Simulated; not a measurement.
**SiNH5: frequency calculation**

System: SiNH5, SMILES [SiH3]N.
Method: CCSD(T)/cc-pVDZ, RHF.

The geometry was optimised with CCSD(T)/cc-pVDZ.

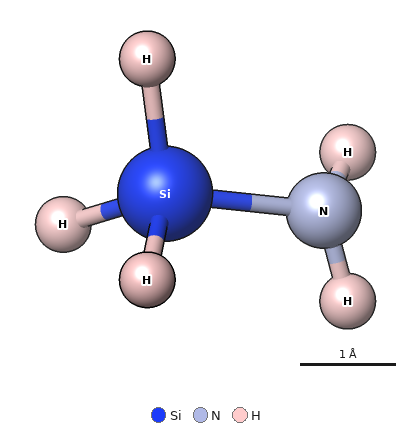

*The structure (ball-and-stick view, seen at a tilt).*

Bond lengths as drawn: H–N 1.02 Å, H–Si 1.49 to 1.50 Å and N–Si 1.77 Å.

Key numbers:

| quantity | value |
| --- | --- |
| outcome | converged |
| total energy | −346.630796 hartree |
| SCF energy | −346.304768 hartree |
| MP2 energy | −346.588647 hartree |
| CCSD energy | −346.623651 hartree |
| correlation energy | −0.326028 hartree |
| (T) correction | −0.007146 hartree |
| basis functions | 57 |
| largest force | 0.001 eV/Å |
| T1 diagnostic | 0.010 |
| SCF solution under orbital rotations | stable |
| zero-point energy | 0.050661 hartree |
| wavenumbers, lowest and highest | 223 and 3614 cm⁻¹ |
| hardware | 1 thread of AMD EPYC (Zen 3), 32 GiB of memory available, shared host |
| wall time | 6.3 min |
| peak memory | 0.31 GiB |

The input:
```yaml
crystal:
  periodic: [false, false, false]
  atoms:
    - {symbol: Si, position_ang: [-0.417837, -0.302289, -0.414719]}
    - {symbol: "N", position_ang: [0.609696, 0.303571, 0.888817]}
    - {symbol: H, position_ang: [-0.033133, -1.720544, -0.666146]}
    - {symbol: H, position_ang: [-1.830168, -0.228902, 0.057084]}
    - {symbol: H, position_ang: [-0.341168, 0.424900, -1.724023]}
    - {symbol: H, position_ang: [0.400999, 1.264116, 1.173095]}
    - {symbol: H, position_ang: [1.611622, 0.259168, 0.685872]}
basis:
  gaussian:
    orbitals: cc-pVDZ
correlation:
  method: ccsd_t
scf:
  omitted_lower_state_checks: [cluster_reference]
accuracy: high
phonons:
  temperatures: {t_min: 298.15, t_max: 298.15, t_step: 1}
```

Launch command:
```bash
dft run in.yaml --threads 1 --pin off --max-ram 3480MiB --events-out events.jsonl --progress --plain --runs-dir runs
```

Output:
```
Functional definition: HF
  name "HF"
  exchange = exact_x
  correlation = 0
these checks for a lower state are left out or cut short: cluster_reference
1406 factors; integrals over basis functions are off by at most 2.2e-9 eV
mean field evaluation 1: about -9421.5757 eV, gradient 2.8e1 eV
mean field evaluation 2: about -9421.5810 eV, gradient 2.8e1 eV
mean field evaluation 4: about -9423.4130 eV, gradient 2.2e0 eV
mean field evaluation 8: about -9423.4328 eV, gradient 3.9e-4 eV
mean field -9423.43280763 eV, -346.3047682484 hartree, gradient 2.5e-8 eV, S^2 0.000000; 0 other end points of the search recorded, 0 dependent functions left out
6 core orbitals not correlated: weight in the atoms' cores, before any rotation towards them, 1.000 or more for the frozen orbitals, at most 0.000 for the correlated occupied ones
reference -9423.43280763 eV, -346.3047682484 hartree; 7, 7 occupied and 44, 44 virtual orbitals, 1406 factors
second order -7.72472114 eV of doubles, -0.00000000 eV of singles
cycle   1  -8.36763818 eV  change   -6.4e-1 eV  update   6.5e-2
cycle   2  -8.64486847 eV  change   -2.8e-1 eV  update   2.0e-2
cycle   3  -8.67934507 eV  change   -3.4e-2 eV  update   7.2e-3
cycle   4  -8.67729192 eV  change    2.1e-3 eV  update   2.0e-3
cycle   5  -8.67738882 eV  change   -9.7e-5 eV  update   7.0e-4
cycle   6  -8.67727794 eV  change    1.1e-4 eV  update   2.2e-4
cycle   7  -8.67722241 eV  change    5.6e-5 eV  update   7.6e-5
cycle   8  -8.67723176 eV  change   -9.4e-6 eV  update   3.1e-5
cycle   9  -8.67723077 eV  change    9.9e-7 eV  update   9.4e-6
cycle  10  -8.67723084 eV  change   -6.3e-8 eV  update   2.9e-6
cycle  11  -8.67723214 eV  change   -1.3e-6 eV  update   9.2e-7
cycle  12  -8.67723220 eV  change   -5.3e-8 eV  update   3.0e-7
cycle  13  -8.67723224 eV  change   -4.3e-8 eV  update   1.0e-7
cycle  14  -8.67723220 eV  change    3.8e-8 eV  update   3.6e-8
cycle  15  -8.67723222 eV  change   -1.7e-8 eV  update   2.1e-8
cycle  16  -8.67723223 eV  change   -1.0e-8 eV  update   8.4e-8
cycle  17  -8.67723221 eV  change    2.5e-8 eV  update   2.1e-8
cycle  18  -8.67723220 eV  change    1.8e-9 eV  update   4.9e-9
cycle  19  -8.67723220 eV  change    1.4e-9 eV  update   1.4e-9
perturbative correction -0.19444784 eV, -0.0071458262 hartree
the calculation of the forces begins
these checks for a lower state are left out or cut short: starts, cluster_reference, orbital_swaps, neighbouring_geometries, increment
1406 factors; integrals over basis functions are off by at most 2.2e-9 eV
mean field evaluation 16: about -9423.4257 eV, gradient 1.0e-1 eV
mean field -9423.43284435 eV, -346.3047695977 hartree, gradient 6.7e-8 eV, S^2 0.000000; 0 other end points of the search recorded, 0 dependent functions left out
[... from here on the field's lines of each further geometry are left out, up to the last ...]
6 core orbitals not correlated: weight in the atoms' cores, before any rotation towards them, 1.000 or more for the frozen orbitals, at most 0.000 for the correlated occupied ones
reference -9423.43334021 eV, -346.3047878203 hartree; 7, 7 occupied and 44, 44 virtual orbitals, 1406 factors
second order -7.72424064 eV of doubles, -0.00000000 eV of singles
cycle   1  -8.36722782 eV  change   -6.4e-1 eV  update   6.5e-2
cycle   2  -8.64441946 eV  change   -2.8e-1 eV  update   2.0e-2
cycle   3  -8.67887019 eV  change   -3.4e-2 eV  update   7.2e-3
cycle   4  -8.67681676 eV  change    2.1e-3 eV  update   2.0e-3
cycle   5  -8.67691304 eV  change   -9.6e-5 eV  update   7.0e-4
cycle   6  -8.67680226 eV  change    1.1e-4 eV  update   2.2e-4
cycle   7  -8.67674672 eV  change    5.6e-5 eV  update   7.6e-5
cycle   8  -8.67675609 eV  change   -9.4e-6 eV  update   3.1e-5
cycle   9  -8.67675528 eV  change    8.2e-7 eV  update   9.4e-6
cycle  10  -8.67675513 eV  change    1.5e-7 eV  update   2.9e-6
cycle  11  -8.67675656 eV  change   -1.4e-6 eV  update   9.1e-7
cycle  12  -8.67675653 eV  change    2.9e-8 eV  update   3.1e-7
cycle  13  -8.67675664 eV  change   -1.1e-7 eV  update   9.7e-8
cycle  14  -8.67675659 eV  change    4.6e-8 eV  update   3.6e-8
cycle  15  -8.67675659 eV  change    4.2e-9 eV  update   2.0e-8
cycle  16  -8.67675674 eV  change   -1.5e-7 eV  update   9.8e-8
cycle  17  -8.67675676 eV  change   -2.4e-8 eV  update   2.5e-8
cycle  18  -8.67675677 eV  change   -3.3e-9 eV  update   7.2e-9
cycle  19  -8.67675677 eV  change   -1.1e-9 eV  update   2.5e-9
cycle  20  -8.67675677 eV  change  -3.0e-10 eV  update  7.1e-10
perturbative correction -0.19438034 eV, -0.0071433457 hartree
the calculation of the forces begins
these checks for a lower state are left out or cut short: starts, cluster_reference, orbital_swaps, neighbouring_geometries, increment
1406 factors; integrals over basis functions are off by at most 2.3e-9 eV
mean field -9423.43224600 eV, -346.3047476087 hartree, gradient 2.3e-8 eV, S^2 0.000000; 0 other end points of the search recorded, 0 dependent functions left out
6 core orbitals not correlated: weight in the atoms' cores, before any rotation towards them, 1.000 or more for the frozen orbitals, at most 0.000 for the correlated occupied ones
reference -9423.43224600 eV, -346.3047476087 hartree; 7, 7 occupied and 44, 44 virtual orbitals, 1406 factors
second order -7.72520697 eV of doubles, -0.00000000 eV of singles
cycle   1  -8.36805284 eV  change   -6.4e-1 eV  update   6.5e-2
cycle   2  -8.64532252 eV  change   -2.8e-1 eV  update   2.0e-2
cycle   3  -8.67982500 eV  change   -3.5e-2 eV  update   7.2e-3
cycle   4  -8.67777230 eV  change    2.1e-3 eV  update   2.0e-3
cycle   5  -8.67786930 eV  change   -9.7e-5 eV  update   7.0e-4
cycle   6  -8.67775861 eV  change    1.1e-4 eV  update   2.2e-4
cycle   7  -8.67770276 eV  change    5.6e-5 eV  update   7.6e-5
cycle   8  -8.67771222 eV  change   -9.5e-6 eV  update   3.1e-5
cycle   9  -8.67771144 eV  change    7.8e-7 eV  update   9.4e-6
cycle  10  -8.67771117 eV  change    2.7e-7 eV  update   2.9e-6
cycle  11  -8.67771247 eV  change   -1.3e-6 eV  update   9.1e-7
cycle  12  -8.67771234 eV  change    1.3e-7 eV  update   3.1e-7
cycle  13  -8.67771254 eV  change   -2.0e-7 eV  update   1.0e-7
cycle  14  -8.67771251 eV  change    2.5e-8 eV  update   3.7e-8
cycle  15  -8.67771251 eV  change    3.9e-9 eV  update   2.1e-8
cycle  16  -8.67771293 eV  change   -4.3e-7 eV  update   9.4e-8
cycle  17  -8.67771299 eV  change   -5.6e-8 eV  update   2.3e-8
cycle  18  -8.67771300 eV  change   -1.3e-8 eV  update   6.2e-9
cycle  19  -8.67771300 eV  change  -7.2e-10 eV  update   1.9e-9
cycle  20  -8.67771300 eV  change  -1.2e-10 eV  update  5.3e-10
perturbative correction -0.19451593 eV, -0.0071483286 hartree
the calculation of the forces begins
mean field evaluation 384: about -9423.4251 eV, gradient 4.3e-2 eV
Total energy: -9432.30448767 eV, -346.6307964763 hartree
Atom 0 at    -0.417837    -0.302289    -0.414719 Å, force     0.000773     0.000817     0.000223 eV/Å
Atom 1 at     0.609696     0.303571     0.888817 Å, force    -0.000205    -0.000194    -0.000020 eV/Å
Atom 2 at    -0.033133    -1.720544    -0.666146 Å, force     0.000214    -0.000291    -0.000110 eV/Å
Atom 3 at    -1.830168    -0.228902     0.057084 Å, force    -0.000304     0.000168     0.000113 eV/Å
Atom 4 at    -0.341168     0.424900    -1.724023 Å, force    -0.000502    -0.000336    -0.000545 eV/Å
Atom 5 at     0.400999     1.264116     1.173095 Å, force     0.000713    -0.000679    -0.000118 eV/Å
Atom 6 at     1.611622     0.259168     0.685872 Å, force    -0.000689     0.000514     0.000457 eV/Å
Dipole moment:     0.181529     0.228264    -0.019758 e Å
Vibrations: 222.54 545.60 638.60 723.92 811.57 933.04 962.59 987.71 1002.19 1583.98 2195.00 2243.98 2250.01 3523.00 3614.04 cm⁻¹, zero-point energy 1.378566 eV
Checks for a lower state left out: cluster_reference
```

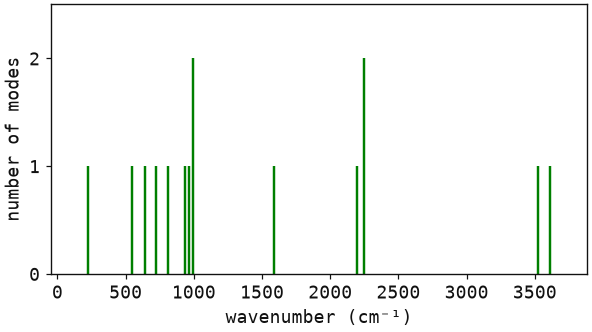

*Harmonic vibrational wavenumbers from the force constants; neighbouring modes closer than 15 cm⁻¹ are counted in one stick.*

15 modes from 223 to 3614 cm⁻¹, none imaginary.
